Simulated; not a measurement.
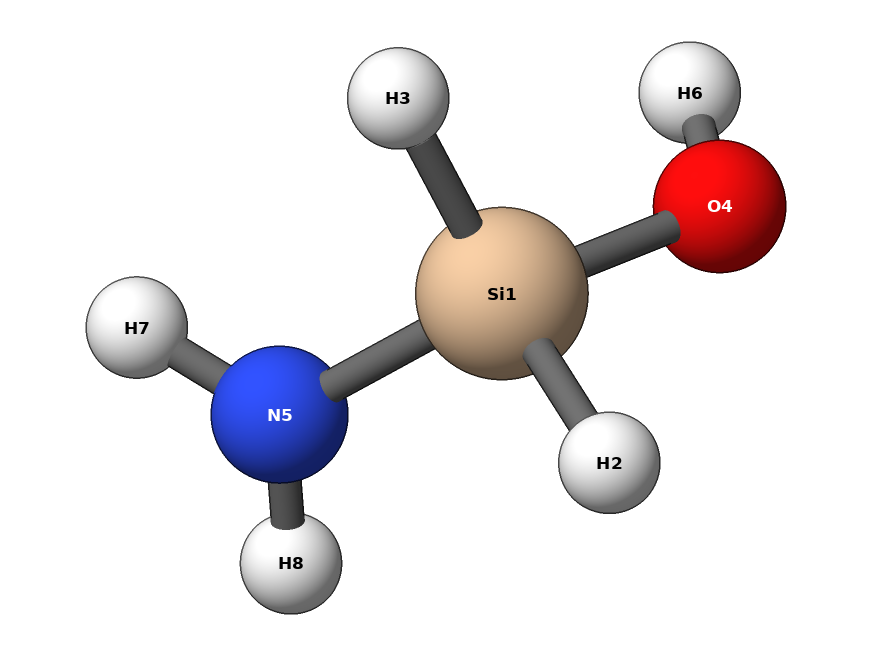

The questions are on Mulliken charges. Computed geometry: PBE0-D4/def2-TZVP optimisation. Method: RKS PBE0-D4/def2-TZVP.

List the Mulliken charges.

```tsv
atom	value (e)
Si1	0.47
H2	−0.05
H3	−0.07
O4	−0.52
N5	−0.64
H6	0.32
H7	0.24
H8	0.24
```

Mulliken values depend strongly on the basis set and can even reverse the polarity of a bond.

The PBE0-D4/def2-TZVP vibrational analysis behind this (8 atoms in its input) needed 78 s (wall time) on 4 threads of Intel Xeon at 2.5 GHz. The host was shared, and the program was a development build.
